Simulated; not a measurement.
Ge2H5F3: molecular dynamics (part 1 of 5)

The run: molecular dynamics of Ge2H5F3. Method and program: RKS PBE/def2-SVP.

It belongs to a series of runs on one base structure; here: dynamics from the highest image of the converged band. Figures and captions count atoms from 1; the log counts them from 0 in places.

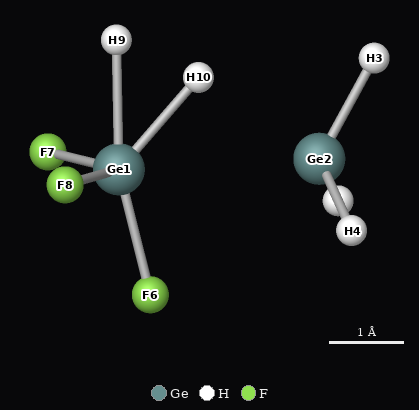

**Figure 1.** The structure as given in the input (ball-and-stick view, seen at a tilt; atoms are numbered from 1 in the order of the input). Sticks mark near contacts.

Input:
```yaml
crystal:
  periodic: [false, false, false]
  atoms:
    - { symbol: Ge, position_ang: [-0.331284, -0.01752, 0.081064] }
    - { symbol: Ge, position_ang: [-0.09187, 0.074374, 2.788828] }
    - { symbol: H, position_ang: [-1.317596, -0.203425, 3.710564] }
    - { symbol: H, position_ang: [1.002621, -0.986125, 3.040537] }
    - { symbol: H, position_ang: [0.41322, 1.517369, 3.012246] }
    - { symbol: F, position_ang: [1.386099, 0.3789, 0.271668] }
    - { symbol: F, position_ang: [-0.796914, 1.421175, -0.78058] }
    - { symbol: F, position_ang: [-0.126678, -1.545932, -0.72555] }
    - { symbol: H, position_ang: [-2.046172, -0.399448, 0.288025] }
    - { symbol: H, position_ang: [-1.394927, -0.239368, 1.318997] }
basis:
  gaussian: { orbitals: def2-SVP }
hamiltonian:
  xc: pbe
md:
  timestep: 0.5
  n_steps: 200
  ensemble: nve
  temperature: 300.0
  initial_velocities: maxwell_boltzmann
  seed: 9161
```

Run as:
```bash
dft run input.yaml --threads 4 --pin off --max-ram 5120MiB --backend cpu --events-out ev --progress --plain --runs-dir out
```

Log:
```
Engine: dft, x86_64-unknown-linux-gnu
Functional definition: PBE
  parameter kappa = 0.804
  parameter beta = 0.06672455060314922
  exchange = pbe_x(kappa = kappa, mu = beta*pi^2/3)
  correlation = pbe_c(beta = beta)
1436 factors; their error is unknown
mean field evaluation 1: about -121216.8398 eV, gradient 6.1e1 eV
mean field evaluation 2: about -121191.4671 eV, gradient 1.4e2 eV
mean field evaluation 4: about -121222.2478 eV, gradient 6.6e0 eV
mean field evaluation 8: about -121222.3265 eV, gradient 1.6e-1 eV
mean field evaluation 16: about -121222.2317 eV, gradient 2.8e-4 eV
mean field -121222.23169349 eV, -4454.8348473558 hartree, gradient 2.4e-5 eV, S^2 0.000000; 0 other end points of the search recorded, 0 dependent functions left out
the calculation of the forces begins
reference -121222.23173167 eV, -4454.8348487591 hartree; 48, 48 occupied and 83, 83 virtual orbitals, 1436 factors
md step     0: t =     0.00 fs  T =   300.0 K  F+E_penalty+E_count = -121222.23169349 eV  E_kin = 0.310224 eV  conserved = -121221.92146949 eV  (29 SCF iters)
these checks for a lower state are left out or cut short: starts, cluster_reference, orbital_swaps, neighbouring_geometries, increment
1436 factors; their error is unknown
mean field -121222.22936365 eV, -4454.8347617360 hartree, gradient 2.6e-5 eV, S^2 0.000000; 0 other end points of the search recorded, 0 dependent functions left out
the calculation of the forces begins
reference -121222.22940191 eV, -4454.8347631420 hartree; 48, 48 occupied and 83, 83 virtual orbitals, 1436 factors
md step     1: t =     0.50 fs  T =   297.8 K  F+E_penalty+E_count = -121222.22936365 eV  E_kin = 0.307923 eV  conserved = -121221.92144092 eV  (30 SCF iters)
[... from here on the SCF iterations and repeated set-up lines of each step are left out, up to the last step ...]
md step     2: t =     1.00 fs  T =   290.9 K  F+E_penalty+E_count = -121222.22219067 eV  E_kin = 0.300819 eV  conserved = -121221.92137134 eV  (31 SCF iters)
md step     3: t =     1.50 fs  T =   280.4 K  F+E_penalty+E_count = -121222.21125521 eV  E_kin = 0.289984 eV  conserved = -121221.92127081 eV  (31 SCF iters)
md step     4: t =     2.00 fs  T =   267.9 K  F+E_penalty+E_count = -121222.19813637 eV  E_kin = 0.276985 eV  conserved = -121221.92115163 eV  (31 SCF iters)
md step     5: t =     2.50 fs  T =   255.0 K  F+E_penalty+E_count = -121222.18470751 eV  E_kin = 0.263676 eV  conserved = -121221.92103105 eV  (31 SCF iters)
md step     6: t =     3.00 fs  T =   243.7 K  F+E_penalty+E_count = -121222.17289157 eV  E_kin = 0.251971 eV  conserved = -121221.92092097 eV  (31 SCF iters)
md step     7: t =     3.50 fs  T =   235.6 K  F+E_penalty+E_count = -121222.16443850 eV  E_kin = 0.243604 eV  conserved = -121221.92083442 eV  (31 SCF iters)
md step     8: t =     4.00 fs  T =   232.0 K  F+E_penalty+E_count = -121222.16073244 eV  E_kin = 0.239954 eV  conserved = -121221.92077832 eV  (31 SCF iters)
md step     9: t =     4.50 fs  T =   234.0 K  F+E_penalty+E_count = -121222.16268223 eV  E_kin = 0.241929 eV  conserved = -121221.92075333 eV  (31 SCF iters)
md step    10: t =     5.00 fs  T =   241.7 K  F+E_penalty+E_count = -121222.17070725 eV  E_kin = 0.249952 eV  conserved = -121221.92075554 eV  (31 SCF iters)
md step    11: t =     5.50 fs  T =   255.3 K  F+E_penalty+E_count = -121222.18480909 eV  E_kin = 0.264035 eV  conserved = -121221.92077447 eV  (31 SCF iters)
md step    12: t =     6.00 fs  T =   274.6 K  F+E_penalty+E_count = -121222.20471783 eV  E_kin = 0.283916 eV  conserved = -121221.92080159 eV  (31 SCF iters)
md step    13: t =     6.50 fs  T =   299.0 K  F+E_penalty+E_count = -121222.23005266 eV  E_kin = 0.309225 eV  conserved = -121221.92082809 eV  (30 SCF iters)
md step    14: t =     7.00 fs  T =   328.4 K  F+E_penalty+E_count = -121222.26046949 eV  E_kin = 0.339622 eV  conserved = -121221.92084727 eV  (30 SCF iters)
md step    15: t =     7.50 fs  T =   362.5 K  F+E_penalty+E_count = -121222.29576035 eV  E_kin = 0.374897 eV  conserved = -121221.92086297 eV  (30 SCF iters)
md step    16: t =     8.00 fs  T =   401.3 K  F+E_penalty+E_count = -121222.33585145 eV  E_kin = 0.414971 eV  conserved = -121221.92088035 eV  (30 SCF iters)
md step    17: t =     8.50 fs  T =   444.6 K  F+E_penalty+E_count = -121222.38071430 eV  E_kin = 0.459797 eV  conserved = -121221.92091694 eV  (28 SCF iters)
md step    18: t =     9.00 fs  T =   492.4 K  F+E_penalty+E_count = -121222.43013559 eV  E_kin = 0.509138 eV  conserved = -121221.92099745 eV  (29 SCF iters)
md step    19: t =     9.50 fs  T =   543.7 K  F+E_penalty+E_count = -121222.48336166 eV  E_kin = 0.562205 eV  conserved = -121221.92115684 eV  (29 SCF iters)
md step    20: t =    10.00 fs  T =   596.8 K  F+E_penalty+E_count = -121222.53861777 eV  E_kin = 0.617185 eV  conserved = -121221.92143233 eV  (29 SCF iters)
md step    21: t =    10.50 fs  T =   648.6 K  F+E_penalty+E_count = -121222.59259064 eV  E_kin = 0.670738 eV  conserved = -121221.92185255 eV  (29 SCF iters)
md step    22: t =    11.00 fs  T =   694.0 K  F+E_penalty+E_count = -121222.64005303 eV  E_kin = 0.717637 eV  conserved = -121221.92241631 eV  (26 SCF iters)
md step    23: t =    11.50 fs  T =   726.1 K  F+E_penalty+E_count = -121222.67395829 eV  E_kin = 0.750895 eV  conserved = -121221.92306356 eV  (27 SCF iters)
md step    24: t =    12.00 fs  T =   737.6 K  F+E_penalty+E_count = -121222.68642694 eV  E_kin = 0.762780 eV  conserved = -121221.92364684 eV  (27 SCF iters)
md step    25: t =    12.50 fs  T =   722.4 K  F+E_penalty+E_count = -121222.67098332 eV  E_kin = 0.747044 eV  conserved = -121221.92393885 eV  (27 SCF iters)
md step    26: t =    13.00 fs  T =   679.1 K  F+E_penalty+E_count = -121222.62591882 eV  E_kin = 0.702229 eV  conserved = -121221.92369012 eV  (27 SCF iters)
md step    27: t =    13.50 fs  T =   614.1 K  F+E_penalty+E_count = -121222.55776742 eV  E_kin = 0.634991 eV  conserved = -121221.92277691 eV  (27 SCF iters)
md step    28: t =    14.00 fs  T =   542.9 K  F+E_penalty+E_count = -121222.48273859 eV  E_kin = 0.561364 eV  conserved = -121221.92137425 eV  (27 SCF iters)
md step    29: t =    14.50 fs  T =   487.1 K  F+E_penalty+E_count = -121222.42371689 eV  E_kin = 0.503721 eV  conserved = -121221.91999616 eV  (27 SCF iters)
md step    30: t =    15.00 fs  T =   467.2 K  F+E_penalty+E_count = -121222.40242496 eV  E_kin = 0.483152 eV  conserved = -121221.91927272 eV  (27 SCF iters)
md step    31: t =    15.50 fs  T =   493.8 K  F+E_penalty+E_count = -121222.43013604 eV  E_kin = 0.510587 eV  conserved = -121221.91954941 eV  (27 SCF iters)
md step    32: t =    16.00 fs  T =   562.8 K  F+E_penalty+E_count = -121222.50264681 eV  E_kin = 0.581995 eV  conserved = -121221.92065145 eV  (27 SCF iters)
md step    33: t =    16.50 fs  T =   658.3 K  F+E_penalty+E_count = -121222.60281003 eV  E_kin = 0.680770 eV  conserved = -121221.92204010 eV  (26 SCF iters)
md step    34: t =    17.00 fs  T =   759.4 K  F+E_penalty+E_count = -121222.70848867 eV  E_kin = 0.785311 eV  conserved = -121221.92317718 eV  (26 SCF iters)
md step    35: t =    17.50 fs  T =   848.0 K  F+E_penalty+E_count = -121222.80072687 eV  E_kin = 0.876948 eV  conserved = -121221.92377854 eV  (26 SCF iters)
md step    36: t =    18.00 fs  T =   913.4 K  F+E_penalty+E_count = -121222.86836532 eV  E_kin = 0.944534 eV  conserved = -121221.92383119 eV  (26 SCF iters)
md step    37: t =    18.50 fs  T =   952.7 K  F+E_penalty+E_count = -121222.90861243 eV  E_kin = 0.985127 eV  conserved = -121221.92348519 eV  (26 SCF iters)
md step    38: t =    19.00 fs  T =   969.1 K  F+E_penalty+E_count = -121222.92503604 eV  E_kin = 1.002101 eV  conserved = -121221.92293536 eV  (26 SCF iters)
md step    39: t =    19.50 fs  T =   969.3 K  F+E_penalty+E_count = -121222.92467338 eV  E_kin = 1.002316 eV  conserved = -121221.92235748 eV  (26 SCF iters)
md step    40: t =    20.00 fs  T =   960.7 K  F+E_penalty+E_count = -121222.91535618 eV  E_kin = 0.993482 eV  conserved = -121221.92187381 eV  (26 SCF iters)
md step    41: t =    20.50 fs  T =   949.9 K  F+E_penalty+E_count = -121222.90379688 eV  E_kin = 0.982251 eV  conserved = -121221.92154577 eV  (29 SCF iters)
md step    42: t =    21.00 fs  T =   941.1 K  F+E_penalty+E_count = -121222.89458948 eV  E_kin = 0.973214 eV  conserved = -121221.92137522 eV  (27 SCF iters)
md step    43: t =    21.50 fs  T =   936.8 K  F+E_penalty+E_count = -121222.89006502 eV  E_kin = 0.968737 eV  conserved = -121221.92132800 eV  (28 SCF iters)
md step    44: t =    22.00 fs  T =   937.4 K  F+E_penalty+E_count = -121222.89074398 eV  E_kin = 0.969392 eV  conserved = -121221.92135230 eV  (28 SCF iters)
md step    45: t =    22.50 fs  T =   942.6 K  F+E_penalty+E_count = -121222.89608529 eV  E_kin = 0.974692 eV  conserved = -121221.92139359 eV  (28 SCF iters)
md step    46: t =    23.00 fs  T =   951.4 K  F+E_penalty+E_count = -121222.90525018 eV  E_kin = 0.983831 eV  conserved = -121221.92141876 eV  (27 SCF iters)
md step    47: t =    23.50 fs  T =   963.4 K  F+E_penalty+E_count = -121222.91763942 eV  E_kin = 0.996229 eV  conserved = -121221.92140996 eV  (27 SCF iters)
md step    48: t =    24.00 fs  T =   978.5 K  F+E_penalty+E_count = -121222.93316323 eV  E_kin = 1.011796 eV  conserved = -121221.92136730 eV  (27 SCF iters)
md step    49: t =    24.50 fs  T =   997.0 K  F+E_penalty+E_count = -121222.95224787 eV  E_kin = 1.030943 eV  conserved = -121221.92130469 eV  (26 SCF iters)
md step    50: t =    25.00 fs  T =  1019.7 K  F+E_penalty+E_count = -121222.97565447 eV  E_kin = 1.054413 eV  conserved = -121221.92124176 eV  (27 SCF iters)
md step    51: t =    25.50 fs  T =  1047.3 K  F+E_penalty+E_count = -121223.00419838 eV  E_kin = 1.082999 eV  conserved = -121221.92119941 eV  (26 SCF iters)
md step    52: t =    26.00 fs  T =  1080.4 K  F+E_penalty+E_count = -121223.03843573 eV  E_kin = 1.117239 eV  conserved = -121221.92119713 eV  (27 SCF iters)
md step    53: t =    26.50 fs  T =  1119.0 K  F+E_penalty+E_count = -121223.07836645 eV  E_kin = 1.157115 eV  conserved = -121221.92125131 eV  (26 SCF iters)
md step    54: t =    27.00 fs  T =  1162.2 K  F+E_penalty+E_count = -121223.12318301 eV  E_kin = 1.201809 eV  conserved = -121221.92137377 eV  (26 SCF iters)
md step    55: t =    27.50 fs  T =  1208.4 K  F+E_penalty+E_count = -121223.17109826 eV  E_kin = 1.249531 eV  conserved = -121221.92156693 eV  (26 SCF iters)
md step    56: t =    28.00 fs  T =  1254.7 K  F+E_penalty+E_count = -121223.21930930 eV  E_kin = 1.297487 eV  conserved = -121221.92182198 eV  (27 SCF iters)
md step    57: t =    28.50 fs  T =  1297.8 K  F+E_penalty+E_count = -121223.26414993 eV  E_kin = 1.342033 eV  conserved = -121221.92211731 eV  (27 SCF iters)
md step    58: t =    29.00 fs  T =  1333.6 K  F+E_penalty+E_count = -121223.30146279 eV  E_kin = 1.379047 eV  conserved = -121221.92241541 eV  (26 SCF iters)
md step    59: t =    29.50 fs  T =  1358.2 K  F+E_penalty+E_count = -121223.32718032 eV  E_kin = 1.404508 eV  conserved = -121221.92267272 eV  (28 SCF iters)
md step    60: t =    30.00 fs  T =  1368.5 K  F+E_penalty+E_count = -121223.33800354 eV  E_kin = 1.415156 eV  conserved = -121221.92284799 eV  (27 SCF iters)
md step    61: t =    30.50 fs  T =  1362.7 K  F+E_penalty+E_count = -121223.33204289 eV  E_kin = 1.409130 eV  conserved = -121221.92291321 eV  (27 SCF iters)
md step    62: t =    31.00 fs  T =  1340.8 K  F+E_penalty+E_count = -121223.30929746 eV  E_kin = 1.386453 eV  conserved = -121221.92284481 eV  (27 SCF iters)
md step    63: t =    31.50 fs  T =  1304.9 K  F+E_penalty+E_count = -121223.27200687 eV  E_kin = 1.349391 eV  conserved = -121221.92261616 eV  (29 SCF iters)
md step    64: t =    32.00 fs  T =  1259.8 K  F+E_penalty+E_count = -121223.22498043 eV  E_kin = 1.302777 eV  conserved = -121221.92220361 eV  (27 SCF iters)
md step    65: t =    32.50 fs  T =  1212.9 K  F+E_penalty+E_count = -121223.17582712 eV  E_kin = 1.254213 eV  conserved = -121221.92161448 eV  (28 SCF iters)
md step    66: t =    33.00 fs  T =  1173.7 K  F+E_penalty+E_count = -121223.13460964 eV  E_kin = 1.213663 eV  conserved = -121221.92094617 eV  (27 SCF iters)
md step    67: t =    33.50 fs  T =  1152.5 K  F+E_penalty+E_count = -121223.11216149 eV  E_kin = 1.191754 eV  conserved = -121221.92040756 eV  (28 SCF iters)
md step    68: t =    34.00 fs  T =  1157.2 K  F+E_penalty+E_count = -121223.11686559 eV  E_kin = 1.196622 eV  conserved = -121221.92024388 eV  (27 SCF iters)
md step    69: t =    34.50 fs  T =  1189.9 K  F+E_penalty+E_count = -121223.15105058 eV  E_kin = 1.230470 eV  conserved = -121221.92058054 eV  (27 SCF iters)
md step    70: t =    35.00 fs  T =  1245.4 K  F+E_penalty+E_count = -121223.20918692 eV  E_kin = 1.287862 eV  conserved = -121221.92132452 eV  (28 SCF iters)
md step    71: t =    35.50 fs  T =  1312.4 K  F+E_penalty+E_count = -121223.27932179 eV  E_kin = 1.357117 eV  conserved = -121221.92220522 eV  (28 SCF iters)
md step    72: t =    36.00 fs  T =  1377.3 K  F+E_penalty+E_count = -121223.34712801 eV  E_kin = 1.424198 eV  conserved = -121221.92293033 eV  (28 SCF iters)
md step    73: t =    36.50 fs  T =  1428.3 K  F+E_penalty+E_count = -121223.40033854 eV  E_kin = 1.477013 eV  conserved = -121221.92332567 eV  (27 SCF iters)
md step    74: t =    37.00 fs  T =  1458.5 K  F+E_penalty+E_count = -121223.43154585 eV  E_kin = 1.508180 eV  conserved = -121221.92336605 eV  (28 SCF iters)
md step    75: t =    37.50 fs  T =  1465.7 K  F+E_penalty+E_count = -121223.43877819 eV  E_kin = 1.515646 eV  conserved = -121221.92313245 eV  (27 SCF iters)
md step    76: t =    38.00 fs  T =  1452.2 K  F+E_penalty+E_count = -121223.42444216 eV  E_kin = 1.501700 eV  conserved = -121221.92274214 eV  (28 SCF iters)
md step    77: t =    38.50 fs  T =  1422.8 K  F+E_penalty+E_count = -121223.39362635 eV  E_kin = 1.471325 eV  conserved = -121221.92230166 eV  (29 SCF iters)
md step    78: t =    39.00 fs  T =  1383.5 K  F+E_penalty+E_count = -121223.35250157 eV  E_kin = 1.430621 eV  conserved = -121221.92188072 eV  (30 SCF iters)
md step    79: t =    39.50 fs  T =  1340.0 K  F+E_penalty+E_count = -121223.30716897 eV  E_kin = 1.385649 eV  conserved = -121221.92151963 eV  (29 SCF iters)
md step    80: t =    40.00 fs  T =  1297.5 K  F+E_penalty+E_count = -121223.26297792 eV  E_kin = 1.341743 eV  conserved = -121221.92123536 eV  (30 SCF iters)
md step    81: t =    40.50 fs  T =  1260.2 K  F+E_penalty+E_count = -121223.22422574 eV  E_kin = 1.303198 eV  conserved = -121221.92102776 eV  (31 SCF iters)
md step    82: t =    41.00 fs  T =  1231.3 K  F+E_penalty+E_count = -121223.19410572 eV  E_kin = 1.273218 eV  conserved = -121221.92088819 eV  (31 SCF iters)
md step    83: t =    41.50 fs  T =  1212.6 K  F+E_penalty+E_count = -121223.17478151 eV  E_kin = 1.253973 eV  conserved = -121221.92080859 eV  (31 SCF iters)
md step    84: t =    42.00 fs  T =  1205.6 K  F+E_penalty+E_count = -121223.16748637 eV  E_kin = 1.246700 eV  conserved = -121221.92078588 eV  (29 SCF iters)
md step    85: t =    42.50 fs  T =  1210.5 K  F+E_penalty+E_count = -121223.17257660 eV  E_kin = 1.251759 eV  conserved = -121221.92081785 eV  (31 SCF iters)
md step    86: t =    43.00 fs  T =  1226.8 K  F+E_penalty+E_count = -121223.18952457 eV  E_kin = 1.268611 eV  conserved = -121221.92091396 eV  (31 SCF iters)
md step    87: t =    43.50 fs  T =  1253.0 K  F+E_penalty+E_count = -121223.21681244 eV  E_kin = 1.295730 eV  conserved = -121221.92108250 eV  (31 SCF iters)
md step    88: t =    44.00 fs  T =  1286.6 K  F+E_penalty+E_count = -121223.25181032 eV  E_kin = 1.330476 eV  conserved = -121221.92133409 eV  (31 SCF iters)
md step    89: t =    44.50 fs  T =  1323.9 K  F+E_penalty+E_count = -121223.29068539 eV  E_kin = 1.369021 eV  conserved = -121221.92166426 eV  (31 SCF iters)
md step    90: t =    45.00 fs  T =  1360.1 K  F+E_penalty+E_count = -121223.32849103 eV  E_kin = 1.406435 eV  conserved = -121221.92205601 eV  (30 SCF iters)
md step    91: t =    45.50 fs  T =  1389.7 K  F+E_penalty+E_count = -121223.35949672 eV  E_kin = 1.437026 eV  conserved = -121221.92247035 eV  (28 SCF iters)
md step    92: t =    46.00 fs  T =  1407.0 K  F+E_penalty+E_count = -121223.37782058 eV  E_kin = 1.454969 eV  conserved = -121221.92285119 eV  (28 SCF iters)
md step    93: t =    46.50 fs  T =  1407.2 K  F+E_penalty+E_count = -121223.37830682 eV  E_kin = 1.455173 eV  conserved = -121221.92313395 eV  (28 SCF iters)
md step    94: t =    47.00 fs  T =  1387.0 K  F+E_penalty+E_count = -121223.35752574 eV  E_kin = 1.434267 eV  conserved = -121221.92325911 eV  (28 SCF iters)
md step    95: t =    47.50 fs  T =  1345.7 K  F+E_penalty+E_count = -121223.31471694 eV  E_kin = 1.391544 eV  conserved = -121221.92317307 eV  (28 SCF iters)
md step    96: t =    48.00 fs  T =  1285.9 K  F+E_penalty+E_count = -121223.25255957 eV  E_kin = 1.329720 eV  conserved = -121221.92283934 eV  (28 SCF iters)
md step    97: t =    48.50 fs  T =  1214.0 K  F+E_penalty+E_count = -121223.17765210 eV  E_kin = 1.255406 eV  conserved = -121221.92224640 eV  (28 SCF iters)
md step    98: t =    49.00 fs  T =  1140.2 K  F+E_penalty+E_count = -121223.10051075 eV  E_kin = 1.179067 eV  conserved = -121221.92144328 eV  (28 SCF iters)
md step    99: t =    49.50 fs  T =  1077.3 K  F+E_penalty+E_count = -121223.03457749 eV  E_kin = 1.113990 eV  conserved = -121221.92058709 eV  (27 SCF iters)
md step   100: t =    50.00 fs  T =  1038.3 K  F+E_penalty+E_count = -121222.99361408 eV  E_kin = 1.073663 eV  conserved = -121221.91995104 eV  (28 SCF iters)
md step   101: t =    50.50 fs  T =  1032.5 K  F+E_penalty+E_count = -121222.98750266 eV  E_kin = 1.067679 eV  conserved = -121221.91982355 eV  (28 SCF iters)
md step   102: t =    51.00 fs  T =  1061.5 K  F+E_penalty+E_count = -121223.01799211 eV  E_kin = 1.097663 eV  conserved = -121221.92032869 eV  (27 SCF iters)
md step   103: t =    51.50 fs  T =  1117.6 K  F+E_penalty+E_count = -121223.07697256 eV  E_kin = 1.155666 eV  conserved = -121221.92130627 eV  (28 SCF iters)
md step   104: t =    52.00 fs  T =  1186.1 K  F+E_penalty+E_count = -121223.14887277 eV  E_kin = 1.226478 eV  conserved = -121221.92239490 eV  (28 SCF iters)
md step   105: t =    52.50 fs  T =  1250.2 K  F+E_penalty+E_count = -121223.21606769 eV  E_kin = 1.292834 eV  conserved = -121221.92323404 eV  (29 SCF iters)
md step   106: t =    53.00 fs  T =  1296.6 K  F+E_penalty+E_count = -121223.26436768 eV  E_kin = 1.340739 eV  conserved = -121221.92362848 eV  (28 SCF iters)
md step   107: t =    53.50 fs  T =  1317.7 K  F+E_penalty+E_count = -121223.28615220 eV  E_kin = 1.362569 eV  conserved = -121221.92358337 eV  (28 SCF iters)
md step   108: t =    54.00 fs  T =  1312.6 K  F+E_penalty+E_count = -121223.28060248 eV  E_kin = 1.357384 eV  conserved = -121221.92321836 eV  (29 SCF iters)
md step   109: t =    54.50 fs  T =  1285.5 K  F+E_penalty+E_count = -121223.25204879 eV  E_kin = 1.329359 eV  conserved = -121221.92269001 eV  (28 SCF iters)
md step   110: t =    55.00 fs  T =  1243.2 K  F+E_penalty+E_count = -121223.20769586 eV  E_kin = 1.285570 eV  conserved = -121221.92212611 eV  (28 SCF iters)
md step   111: t =    55.50 fs  T =  1193.4 K  F+E_penalty+E_count = -121223.15565763 eV  E_kin = 1.234050 eV  conserved = -121221.92160726 eV  (28 SCF iters)
md step   112: t =    56.00 fs  T =  1143.5 K  F+E_penalty+E_count = -121223.10362485 eV  E_kin = 1.182448 eV  conserved = -121221.92117709 eV  (28 SCF iters)
```

The PBE/def2-SVP dynamics run behind this (10 atoms in its input) took 7.2 min on 4 threads of Intel Xeon Platinum 8259CL (Skylake/Cascade Lake), with a peak memory of 0.22 GiB. The host was shared with other jobs. The program was a development build.
